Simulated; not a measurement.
# Ta4O: from a guess to a relaxed structure, part 2 of 3

Where does this trial cell of Ta4O go when cell and atoms are let free?

DFT PBE, scalar-relativistic, plane waves, PAW. The steps go on from the part before.

## (4) Rough relaxation on the coarse mesh

Contents of input.yaml:

```yaml
crystal:
  lattice:
    - [3.71972683, 0.0, 0.0]
    - [-1.85986341, 3.22137793, 0.0]
    - [0.0, 0.0, 6.54812307]
  atoms:
    - { symbol: Ta, position: [0.33333333, 0.66666667, 0.76533344] }
    - { symbol: Ta, position: [0.33333333, 0.66666667, 0.23466656] }
    - { symbol: Ta, position: [0.66666667, 0.33333333, 0.23466656] }
    - { symbol: Ta, position: [0.66666667, 0.33333333, 0.76533344] }
    - { symbol: O, position: [0.0, 0.0, 0.0] }
basis:
  ecutwfc: 420
kpoints:
  mp_grid: { grid: [6, 6, 4] }
hamiltonian:
  xc: pbe
scf:
  occupations: { method: gaussian, width: 0.1 }
  lower_state_search: "off"
output:
  forces: true
  stress: true
  eigenvalues: true
relax:
  adjacent_minimum: "off"
  f_tol: 0.04
  max_steps: 70
  cell: { stress_tol: 0.4 }
```

On the command line:

```sh
$ dft run input.yaml --threads 1 --pin off --max-ram 2560MiB --backend cpu --events-out ev --progress --plain --runs-dir out
```

Output:

```text
Warning: RAYON_NUM_THREADS=1 ignored (pool sized by the plan → 1); use --threads N
Engine: dft, aarch64-unknown-linux-gnu
Pseudopotentials: kind: paw
Pseudopotential: Ta, paw, valence charge 13, recommended cutoff 420 eV (normal), Ta.paw
Pseudopotential: O, paw, valence charge 6, recommended cutoff 420 eV (normal), O.paw
Functional definition: PBE
  parameter kappa = 0.804
  parameter beta = 0.06672455060314922
  exchange = pbe_x(kappa = kappa, mu = beta*pi^2/3)
  correlation = pbe_c(beta = beta)
Crystal: 5 atoms, lattice volume = 78.464 Å³
Basis set: ecut = 420 eV, 1569 PW (Γ), exchange–correlation on 50×50×90 points (8 copies of the dense FFT grid, shifted against one another)
Bands: 35, of which v1, the nominal top of the filled ones, is band 29 counted from 1 (28 counted from 0)
Symmetry: 24 space group operations
Space group: P6/mmm (ITA 191), of the structure as read, at distance tolerance 4.3e-5 Å
k-points: 21 of 144
Non-local potential: Ta, projectors of the file, l = 0: 3, l = 1: 2, l = 2: 2, l = 3: 1
Non-local potential: O, projectors of the file, l = 0: 2, l = 1: 2, l = 2: 1
PAW form: soft (Blöchl's): semilocal exchange-correlation on the pseudo side does not see the compensation charge
PAW one-centre angular grid: Ta, 590 points (default); XC on 64 Gauss nodes
PAW one-centre angular grid: O, 110 points (default); XC on 64 Gauss nodes
Initial density: superposition of atomic densities (neutral atoms: chi_scale 0, normalization atom), corrected by the library's trained network
Initial wavefunctions: pseudopotential atomic-orbital guess
Functional: x = pbe(κ = 0.804, μ = 0.2195149727645171), c = pbe(β = 0.06672455060314922)
SCF iter   1: F=—  HF=-40274.927725 eV  |F-HF|=—  |Δ(HF+E_count)|=         —  Δρ=3.02e-2  dr2=9.03e-1  ethr=1.77e-3  ⟨swp⟩=5.8  Hψ=3041  notcnv=0
preconditioner: auto → LDOS  [metal: Δε(μ)=0.033 eV  Ē_g=6.183 eV  σ=0.100 eV  W_gap=0.18  n_scr=22 (ndim 8)  ℏωp=21.4 eV  f_vac=0.011  D(μ)=8.15/eV (n_scr^D=110)  β→1.0]
SCF iter   2: F=—  HF=-40274.799921 eV  |F-HF|=—  |Δ(HF+E_count)|=   1.28e-1  Δρ=1.17e-2  dr2=1.92e-1  ethr=1.56e-3  ⟨swp⟩=2.2  Hψ=1174  notcnv=0  defer=15
preconditioner: auto → Kerker (q_TF=auto, 2.594 Å⁻¹)  [metal: Δε(μ)=0.013 eV  Ē_g=6.091 eV  σ=0.100 eV  W_gap=0.07  n_scr=22 (ndim 8)  ℏωp=21.4 eV  f_vac=0.003  D(μ)=6.60/eV (n_scr^D=86)  β→0.5]
SCF iter   3: F=—  HF=-40274.795403 eV  |F-HF|=—  |Δ(HF+E_count)|=   4.52e-3  Δρ=1.11e-2  dr2=7.72e-2  ethr=3.32e-4  ⟨swp⟩=2.2  Hψ=1073  notcnv=0  defer=18
SCF iter   4: F=—  HF=-40274.784424 eV  |F-HF|=—  |Δ(HF+E_count)|=   1.10e-2  Δρ=2.65e-3  dr2=7.23e-3  ethr=1.33e-4  ⟨swp⟩=2.0  Hψ=1222  notcnv=0  defer=15
SCF iter   5: F=—  HF=-40274.784198 eV  |F-HF|=—  |Δ(HF+E_count)|=   2.26e-4  Δρ=4.82e-4  dr2=1.73e-4  ethr=1.25e-5  ⟨swp⟩=2.0  Hψ=958  notcnv=0  defer=15
SCF iter   6: F=—  HF=-40274.784216 eV  |F-HF|=—  |Δ(HF+E_count)|=   1.82e-5  Δρ=6.78e-5  dr2=4.79e-6  ethr=2.98e-7  ⟨swp⟩=2.0  Hψ=996  notcnv=0  defer=15
SCF iter   7: F=—  HF=-40274.784143 eV  |F-HF|=—  |Δ(HF+E_count)|=   7.33e-5  Δρ=1.48e-5  dr2=2.80e-7  ethr=8.27e-9  ⟨swp⟩=2.0  Hψ=1051  notcnv=0  defer=15
SCF iter   8: F=-40274.784143 eV  HF=-40274.784143 eV  |F-HF|=1.98e-8  |Δ(HF+E_count)|=   1.68e-9  Δρ=4.49e-6  dr2=2.76e-8  ethr=1.72e-10  ⟨swp⟩=8.9  Hψ=3140  notcnv=0
SCF 1 converged in 8 iterations: F = -40274.784143 eV  dr2 = 2.76e-8
relax step   1: F+E_penalty+E_count = -40274.78414254 eV  Δ(F+E_penalty+E_count) = +0.000e0 eV  max|allowed force component| = 1.510e0 eV/Å  Δτ_max = 0.0000 Å  P = +71.629 GPa  Ω = 78.464 Å³  (8 SCF iters, dr2 threshold 1.00e-7 eV, accepted)
Crystal: 5 atoms, lattice volume = 85.626 Å³
Basis set: ecut = 420 eV, 1689 PW (Γ), exchange–correlation on 50×50×90 points (8 copies of the dense FFT grid, shifted against one another)
Initial density: handed on by an earlier stage of this run
Initial wavefunctions: those handed on with the density
iter 1 solved again at ethr=2.12e-3 eV; its pass at ethr=3.10e-3 eV (dr2=1.23e0 eV) is discarded
SCF iter   1: F=—  HF=-40279.544884 eV  |F-HF|=—  |Δ(HF+E_count)|=         —  Δρ=2.87e-2  dr2=1.23e0  ethr=2.12e-3  ⟨swp⟩=1.0  Hψ=4117  notcnv=0
preconditioner: auto → Kerker (q_TF=auto, 2.557 Å⁻¹)  [metal: Δε(μ)=0.022 eV  Ē_g=5.605 eV  σ=0.100 eV  W_gap=0.12  n_scr=22 (ndim 8)  ℏωp=20.5 eV  f_vac=0.003  D(μ)=8.33/eV (n_scr^D=110)]
SCF iter   2: F=—  HF=-40279.408420 eV  |F-HF|=—  |Δ(HF+E_count)|=   1.36e-1  Δρ=1.39e-2  dr2=3.27e-1  ethr=2.11e-3  ⟨swp⟩=1.7  Hψ=757  notcnv=0
SCF iter   3: F=—  HF=-40279.349590 eV  |F-HF|=—  |Δ(HF+E_count)|=   5.88e-2  Δρ=2.79e-3  dr2=1.11e-2  ethr=5.64e-4  ⟨swp⟩=1.5  Hψ=925  notcnv=0  defer=4
SCF iter   4: F=—  HF=-40279.347336 eV  |F-HF|=—  |Δ(HF+E_count)|=   2.25e-3  Δρ=6.06e-4  dr2=3.67e-4  ethr=1.91e-5  ⟨swp⟩=2.1  Hψ=926  notcnv=0  defer=4
SCF iter   5: F=—  HF=-40279.347320 eV  |F-HF|=—  |Δ(HF+E_count)|=   1.50e-5  Δρ=1.63e-4  dr2=3.54e-5  ethr=6.33e-7  ⟨swp⟩=2.0  Hψ=972  notcnv=0  defer=4
SCF iter   6: F=—  HF=-40279.347332 eV  |F-HF|=—  |Δ(HF+E_count)|=   1.16e-5  Δρ=5.22e-5  dr2=6.02e-6  ethr=6.11e-8  ⟨swp⟩=2.0  Hψ=815  notcnv=0  defer=4
SCF iter   7: F=-40279.347333 eV  HF=-40279.347333 eV  |F-HF|=1.10e-7  |Δ(HF+E_count)|=   1.37e-6  Δρ=1.47e-5  dr2=3.69e-7  ethr=8.62e-10  ⟨swp⟩=7.0  Hψ=3231  notcnv=0
SCF 2 converged in 7 iterations: F = -40279.347333 eV  dr2 = 3.69e-7
relax step   2: F+E_penalty+E_count = -40279.34733330 eV  Δ(F+E_penalty+E_count) = -4.563e0 eV  max|allowed force component| = 1.106e0 eV/Å  Δτ_max = 0.0295 Å  P = +41.485 GPa  Ω = 85.626 Å³  energy of the carried Pulay correction = -9.275e-3 eV  (7 SCF iters, dr2 threshold 5.00e-7 eV, accepted)
Crystal: 5 atoms, lattice volume = 90.431 Å³
Basis set: ecut = 420 eV, 1773 PW (Γ), exchange–correlation on 50×50×90 points (8 copies of the dense FFT grid, shifted against one another)
iter 1 solved again at ethr=1.74e-3 eV; its pass at ethr=3.10e-3 eV (dr2=1.01e0 eV) is discarded
SCF iter   1: F=—  HF=-40283.018085 eV  |F-HF|=—  |Δ(HF+E_count)|=         —  Δρ=2.71e-2  dr2=1.01e0  ethr=1.74e-3  ⟨swp⟩=1.0  Hψ=4128  notcnv=0
preconditioner: auto → Kerker (q_TF=auto, 2.534 Å⁻¹)  [metal: Δε(μ)=0.024 eV  Ē_g=5.260 eV  σ=0.100 eV  W_gap=0.13  n_scr=22 (ndim 8)  ℏωp=19.9 eV  f_vac=0.002  D(μ)=7.05/eV (n_scr^D=96)]
SCF iter   2: F=—  HF=-40282.904161 eV  |F-HF|=—  |Δ(HF+E_count)|=   1.14e-1  Δρ=1.32e-2  dr2=2.75e-1  ethr=1.74e-3  ⟨swp⟩=1.9  Hψ=769  notcnv=0
SCF iter   3: F=—  HF=-40282.852501 eV  |F-HF|=—  |Δ(HF+E_count)|=   5.17e-2  Δρ=2.25e-3  dr2=6.01e-3  ethr=4.73e-4  ⟨swp⟩=1.3  Hψ=910  notcnv=0  defer=3
SCF iter   4: F=—  HF=-40282.851492 eV  |F-HF|=—  |Δ(HF+E_count)|=   1.01e-3  Δρ=4.87e-4  dr2=1.99e-4  ethr=1.04e-5  ⟨swp⟩=2.0  Hψ=980  notcnv=0  defer=3
SCF iter   5: F=—  HF=-40282.851370 eV  |F-HF|=—  |Δ(HF+E_count)|=   1.22e-4  Δρ=9.35e-5  dr2=5.85e-6  ethr=3.43e-7  ⟨swp⟩=2.0  Hψ=895  notcnv=0  defer=3
SCF iter   6: F=-40282.851373 eV  HF=-40282.851372 eV  |F-HF|=2.99e-7  |Δ(HF+E_count)|=   1.80e-6  Δρ=2.15e-5  dr2=4.20e-7  ethr=8.62e-10  ⟨swp⟩=8.8  Hψ=3400  notcnv=0
SCF 3 converged in 6 iterations: F = -40282.851373 eV  dr2 = 4.20e-7
relax step   3: F+E_penalty+E_count = -40282.85137250 eV  Δ(F+E_penalty+E_count) = -3.504e0 eV  max|allowed force component| = 9.198e-1 eV/Å  Δτ_max = 0.0374 Å  P = +23.690 GPa  Ω = 90.431 Å³  energy of the carried Pulay correction = -1.506e-2 eV  (6 SCF iters, dr2 threshold 5.00e-7 eV, accepted)
[... from here on, the SCF cycles and remarks between the steps are left out ...]
relax step   4: F+E_penalty+E_count = -40285.26234559 eV  Δ(F+E_penalty+E_count) = -2.411e0 eV  max|allowed force component| = 5.460e-1 eV/Å  Δτ_max = 0.0453 Å  P = +11.813 GPa  Ω = 92.888 Å³  energy of the carried Pulay correction = -1.789e-2 eV  (7 SCF iters, dr2 threshold 5.00e-7 eV, accepted)
relax step   5: F+E_penalty+E_count = -40286.42872888 eV  Δ(F+E_penalty+E_count) = -1.166e0 eV  max|allowed force component| = 6.547e-2 eV/Å  Δτ_max = 0.0232 Å  P = +7.563 GPa  Ω = 93.037 Å³  energy of the carried Pulay correction = -1.806e-2 eV  (7 SCF iters, dr2 threshold 5.00e-7 eV, accepted)
relax step   6: F+E_penalty+E_count = -40286.85349430 eV  Δ(F+E_penalty+E_count) = -4.248e-1 eV  max|allowed force component| = 2.805e-1 eV/Å  Δτ_max = 0.0201 Å  P = -1.962 GPa  Ω = 98.688 Å³  energy of the carried Pulay correction = -2.427e-2 eV  (8 SCF iters, dr2 threshold 5.00e-7 eV, accepted)
relax step   7: F+E_penalty+E_count = -40286.87941719 eV  Δ(F+E_penalty+E_count) = -2.592e-2 eV  max|allowed force component| = 2.417e-2 eV/Å  Δτ_max = 0.0126 Å  P = -0.408 GPa  Ω = 97.451 Å³  energy of the carried Pulay correction = -2.295e-2 eV  (6 SCF iters, dr2 threshold 5.00e-7 eV, accepted)
relax step   8: F+E_penalty+E_count = -40286.88049531 eV  Δ(F+E_penalty+E_count) = -1.078e-3 eV  max|allowed force component| = 1.281e-3 eV/Å  Δτ_max = 0.0014 Å  P = +0.016 GPa  Ω = 97.142 Å³  energy of the carried Pulay correction = -2.261e-2 eV  (5 SCF iters, dr2 threshold 5.00e-7 eV, accepted)
relax step   9: F+E_penalty+E_count = -40287.16938565 eV  Δ(F+E_penalty+E_count) = -2.889e-1 eV  max|allowed force component| = 8.857e-3 eV/Å  Δτ_max = 0.0000 Å  P = +2.712 GPa  Ω = 97.142 Å³  stress off target by 3.89e0 GPa  SCF on the basis re-selected at this cell (its energy is not comparable with the rows above)  (7 SCF iters)
relax step  10: F+E_penalty+E_count = -40287.19490929 eV  Δ(F+E_penalty+E_count) = -2.552e-2 eV  max|allowed force component| = 2.993e-3 eV/Å  Δτ_max = 0.0018 Å  P = +0.655 GPa  Ω = 98.851 Å³  energy of the carried Pulay correction = -1.915e-3 eV  (7 SCF iters, dr2 threshold 5.00e-7 eV, accepted)
relax step  11: F+E_penalty+E_count = -40287.19623944 eV  Δ(F+E_penalty+E_count) = -1.330e-3 eV  max|allowed force component| = 1.320e-3 eV/Å  Δτ_max = 0.0010 Å  P = -0.016 GPa  Ω = 99.452 Å³  energy of the carried Pulay correction = -2.644e-3 eV  (6 SCF iters, dr2 threshold 5.00e-7 eV, accepted)
iter 1 solved again at ethr=5.03e-8 eV; its pass at ethr=3.10e-3 eV (dr2=2.92e-5 eV) is discarded
SCF iter   1: F=—  HF=-40287.198739 eV  |F-HF|=—  |Δ(HF+E_count)|=         —  Δρ=2.30e-4  dr2=4.54e-6  ethr=5.03e-8  ⟨swp⟩=3.5  Hψ=4913  notcnv=0
preconditioner: auto → LDOS  [metal: Δε(μ)=0.022 eV  Ē_g=4.730 eV  σ=0.100 eV  W_gap=0.12  n_scr=22 (ndim 8)  ℏωp=19.0 eV  f_vac=0.013  D(μ)=7.61/eV (n_scr^D=84)  β→1.0]
SCF iter   2: F=—  HF=-40287.199082 eV  |F-HF|=—  |Δ(HF+E_count)|=   3.43e-4  Δρ=7.00e-5  dr2=4.60e-6  ethr=7.83e-9  ⟨swp⟩=2.0  Hψ=994  notcnv=0
SCF iter   3: F=—  HF=-40287.199081 eV  |F-HF|=—  |Δ(HF+E_count)|=   1.17e-6  Δρ=1.31e-5  dr2=4.49e-8  ethr=7.83e-9  ⟨swp⟩=2.0  Hψ=954  notcnv=0
SCF iter   4: F=—  HF=-40287.199081 eV  |F-HF|=—  |Δ(HF+E_count)|=   6.53e-7  Δρ=3.19e-6  dr2=3.64e-9  ethr=7.74e-11  ⟨swp⟩=2.0  Hψ=1009  notcnv=0
SCF iter   5: F=-40287.199081 eV  HF=-40287.199081 eV  |F-HF|=4.66e-10  |Δ(HF+E_count)|=   5.14e-9  Δρ=1.49e-6  dr2=9.91e-10  ethr=5.52e-12  ⟨swp⟩=4.6  Hψ=2421  notcnv=0
SCF 12 converged in 5 iterations: F = -40287.199081 eV  dr2 = 9.91e-10
relax step  12: F+E_penalty+E_count = -40287.19908144 eV  Δ(F+E_penalty+E_count) = -2.842e-3 eV  max|allowed force component| = 1.330e-3 eV/Å  Δτ_max = 0.0000 Å  P = -0.008 GPa  Ω = 99.452 Å³  stress off target by 3.61e-2 GPa  SCF on the basis re-selected at this cell (its energy is not comparable with the rows above)  (5 SCF iters)
basis re-selected at this cell: Δ(F+E_penalty+E_count) = -2.842e-3 eV, ΔP = +0.007 GPa vs the last step (what re-selecting the basis moved, of the pressure what is left beyond the Pulay correction that the steps carried, after the strain that the cell walked since its last selection, with what the two solves' SCF thresholds leave and, on support functions, any second-order correction that the steps lacked; it is no measure of the basis error at this ecutwfc). This SCF's stress stands 3.61e-2 GPa from its target on what of the cell is left free (relax.cell.stress_tol is 4.00e-1 GPa) and its largest allowed force component is 1.33e-3 eV/Å (relax.f_tol is 4.00e-2 eV/Å): within both
SCF converged after 5 iterations
Free energy (F): -40287.199081 eV
Harris-Foulkes:  -40287.199081 eV  (|F-HF|=4.66e-10)
Internal energy: -40287.161028 eV  (E = F + TS)
E sigma→0 (E₀):  -40287.180055 eV
Entropy (-TS):   -0.038054 eV (-7.611 meV/atom)
Fermi energy:    13.299227 eV
--- Per-component energies (eV) ---
  E_band       = -664.458209
  E_kinetic    = 1626.925224
  E_local      = -3452.335709  (includes V_loc(G=0)·N_el)
  E_nonlocal   = 114.180344
  E_hartree    = 1215.984800
  E_xc         = -940.457138
  E_vxc        = -900.869006  (∫ρ·V_xc dr)
  E_paw        = -33742.874613  (= ΣΔE_a)
  E_vpaw       = -484.331692  (= ΣTr[D̂ρ^β])
  E_aug_tail   = 0.002889  (compensation charges beyond the density's cutoff)
  E_ewald      = -5108.586826
  E_smearing   = -0.038054  (= −TS)
  E_closure    = 0.000000  (closes the sum)
  Σ components = -40287.199081   (vs F -40287.199081, Δ=0.00e0)
--- Forces (eV/Å), atoms counted from 1 ---
  atom   1  Ta     0.00000000    -0.00000000     0.00132983
  atom   2  Ta    -0.00000000    -0.00000000    -0.00132983
  atom   3  Ta    -0.00000000    -0.00000000    -0.00132983
  atom   4  Ta     0.00000000     0.00000000     0.00132983
  atom   5  O      0.00000000     0.00000000     0.00000000
  max |Σ_I F_I| component: 5.55e-17 eV/Å
--- Stress (GPa, compression-positive) ---
        0.005450      -0.000000       0.000000
       -0.000000       0.005450       0.000000
        0.000000       0.000000      -0.036088
  P = ⅓ Tr σ = -0.0084 GPa (-0.084 kbar)
--- Band table (eV; the first three rows and the last of 21) ---
  k-point 0: bands = ["-54.1278", "-54.0233", "-53.9473", "-53.8469", "-21.4231", "-21.1169", "-21.1169", "-21.1128", "-20.9437", "-20.9437", "-20.1271", "-20.1271", "-20.0689", "-19.9941", "-19.9941", "-19.8614", "-3.7529", "7.5206", "9.3680", "9.7524", "9.7524", "10.7454", "10.7454", "10.9057", "11.5259", "13.1881", "13.4762", "13.4762", "13.6925", "13.6925", "14.8098", "14.8784", "14.8784", "14.9710", "14.9710"]
  k-point 1: bands = ["-54.1131", "-54.0382", "-53.9332", "-53.8612", "-21.2417", "-21.0924", "-21.0924", "-20.9691", "-20.9691", "-20.9443", "-20.2799", "-20.1082", "-20.1082", "-20.0546", "-20.0134", "-20.0134", "-3.7489", "7.8710", "9.4118", "9.7766", "9.7766", "11.1706", "11.1706", "11.4029", "12.4852", "12.6336", "13.2718", "13.2718", "13.5752", "13.5752", "14.4599", "14.9021", "14.9021", "15.2140", "15.2140"]
  k-point 2: bands = ["-54.0839", "-54.0676", "-53.9053", "-53.8893", "-21.0417", "-21.0417", "-21.0208", "-21.0208", "-20.8501", "-20.7010", "-20.5843", "-20.4391", "-20.0697", "-20.0697", "-20.0526", "-20.0526", "-3.7449", "8.1278", "9.8012", "9.8012", "9.8186", "11.6060", "12.2591", "12.2591", "12.3047", "12.3047", "12.7268", "13.3547", "13.4691", "13.4691", "14.8081", "14.8081", "14.9666", "14.9666", "15.1199"]
  k-point 20: bands = ["-53.9953", "-53.9953", "-53.9791", "-53.9791", "-21.1606", "-21.1402", "-20.7207", "-20.7207", "-20.5829", "-20.5829", "-20.5601", "-20.5601", "-20.5314", "-20.5314", "-19.9355", "-19.9189", "-3.7087", "9.1237", "9.1237", "9.8285", "11.1177", "11.1177", "11.3956", "11.6887", "12.3196", "12.5653", "12.6571", "12.6571", "13.3304", "13.3304", "13.8559", "13.8559", "15.1634", "15.1634", "15.7247"]
--- Relaxed structure (10 steps of the walk, 10 accepted, 2 SCFs on fresh bases) ---
  F+E_penalty+E_count = -40287.19908144 eV   max|allowed force component| = 1.330e-3 eV/Å   (the final SCF, on the basis selected at the relaxed cell)
  cell:  # Å, volume = 99.4523 Å³
    - [4.610781041341659, -3.5782676826277174e-9, 3.44427803492452e-27]
    - [-2.305390517571959, 3.9930535148786794, -3.843535067225972e-18]
    - [-4.664156927000484e-33, -7.8127873164816e-18, 5.401759361029024]
  atoms:
    - { symbol: Ta, position: [0.33333333333333337, 0.6666666666666667, 0.7464377500910033] }
    - { symbol: Ta, position: [0.33333333333333337, 0.6666666666666667, 0.2535622499089966] }
    - { symbol: Ta, position: [0.6666666666666665, 0.33333333333333337, 0.25356224990899656] }
    - { symbol: Ta, position: [0.6666666666666665, 0.33333333333333337, 0.7464377500910033] }
    - { symbol: O, position: [-1.570018363008079e-34, -3.7864406535075343e-35, 1.1259065680482745e-19] }
```

It took 41 s on 1 thread of Arm Neoverse V2, shared host; peak memory 0.37 GiB.

Step by step:

| step | E - E(step 1) (eV/cell) | largest force component (eV/Å) | pressure (GPa) | volume (Å³) |
| --- | --- | --- | --- | --- |
| 1 | 0.0000 | 1.5100 | 71.63 | 78.46 |
| 2 | -4.5632 | 1.1059 | 41.48 | 85.63 |
| 3 | -8.0672 | 0.9198 | 23.69 | 90.43 |
| 4 | -10.4782 | 0.5460 | 11.81 | 92.89 |
| 5 | -11.6446 | 0.0655 | 7.56 | 93.04 |
| 6 | -12.0694 | 0.2805 | -1.96 | 98.69 |
| 7 | -12.0953 | 0.0242 | -0.41 | 97.45 |
| 8 | -12.0964 | 0.0013 | 0.02 | 97.14 |
| 9 | -12.3852 | 0.0089 | 2.71 | 97.14 |
| 10 | -12.4108 | 0.0030 | 0.66 | 98.85 |
| 11 | -12.4121 | 0.0013 | -0.02 | 99.45 |
| 12 | -12.4149 | 0.0013 | -0.01 | 99.45 |

Step 1 is the start. Steps 9, 12 each repeat the geometry before them on a plane-wave basis chosen anew, so the energy can jump there without any move.

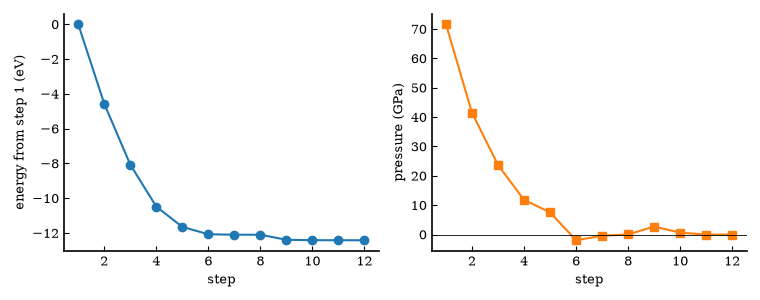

Energy and pressure along the relaxation.

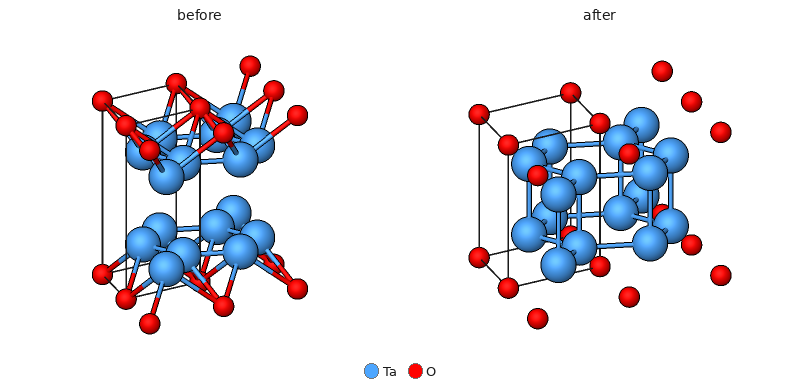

The structure before (left) and after (right) the relaxation, drawn at the same scale.

|  | before | after | change |
| --- | --- | --- | --- |
| a (Å) | 3.720 | 4.611 | +24.0 % |
| b (Å) | 3.720 | 4.611 | +24.0 % |
| c (Å) | 6.548 | 5.402 | -17.5 % |
| volume (Å³/atom) | 15.69 | 19.89 | +26.7 % |
| shortest distance (Å) | 2.148 | 2.662 | +24.0 % |
| space group (0.01 Å) | P6/mmm | P6/mmm | same |

The run keeps the 24 symmetry operations of the start, so it could not have lowered the symmetry.

## (5) Spin check on a coarse mesh

Contents of input.yaml:

```yaml
crystal:
  lattice:
    - [4.6107810413, 0.0, 0.0]
    - [-2.3053905207, 3.9930535131, 0.0]
    - [0.0, 0.0, 5.401759361]
  atoms:
    - { symbol: Ta, position: [0.3333333333, 0.6666666667, 0.7464377501], spin: 1.0 }
    - { symbol: Ta, position: [0.3333333333, 0.6666666667, 0.2535622499], spin: 1.0 }
    - { symbol: Ta, position: [0.6666666667, 0.3333333333, 0.2535622499], spin: 1.0 }
    - { symbol: Ta, position: [0.6666666667, 0.3333333333, 0.7464377501], spin: 1.0 }
    - { symbol: O, position: [0.0, 0.0, 0.0] }
basis:
  ecutwfc: 420
kpoints:
  mp_grid: { grid: [6, 6, 4] }
hamiltonian:
  xc: pbe
scf:
  occupations: { method: gaussian, width: 0.1 }
  lower_state_search: "off"
output:
  forces: true
  stress: true
  eigenvalues: true
  populations: true
magnetization:
  spin_polarized: true
```

On the command line:

```sh
$ dft run input.yaml --threads 1 --pin off --max-ram 2560MiB --backend cpu --events-out ev --progress --plain --runs-dir out
```

Output, cut to the lines that bear on the results:

```text
[...]
SCF converged after 17 iterations
Magnetization: -0.0001 μB (29.0000 up, 29.0000 down)
Absolute magnetization: 0.0001 μB (∫|ρ↑−ρ↓|, with the PAW one-centre terms)
Spin contamination: 0.0000 ħ² per cell (⟨S²⟩ above its minimum at these occupations)
[...]
       -0.000000       0.005441       0.000000
       -0.000000       0.000000      -0.036068
  P = ⅓ Tr σ = -0.0084 GPa (-0.084 kbar)
--- Band table (eV; the first three rows and the last of 42) ---
[...]
--- Löwdin populations: 5 sites ---
  site symbol       q [e]    m [muB]
     0     Ta     12.7616    -0.0000
     1     Ta     12.7616    -0.0000
     2     Ta     12.7616    -0.0000
     3     Ta     12.7616    -0.0000
     4      O      6.6696    -0.0000
  spilling = 0.004892 (of n_electrons = 58.000000)
```

It took 16 s on 1 thread of Arm Neoverse V2, shared host; peak memory 0.42 GiB.

Per atom:

```csv
atom,Löwdin electrons
Ta1,12.76
Ta2,12.76
Ta3,12.76
Ta4,12.76
O5,6.67
```

The Löwdin counts miss 0.28 of the 58 electrons, which the atomic orbitals do not span, so they are no charges.

The same cell is solved with trial moments on Ta. The largest site moment that stays is 0.00 μB and the cell's total 0.00 μB. The workflow keeps spin only above 0.25 μB on a site, so the next run goes without spin.

[end of part 2 of 3]
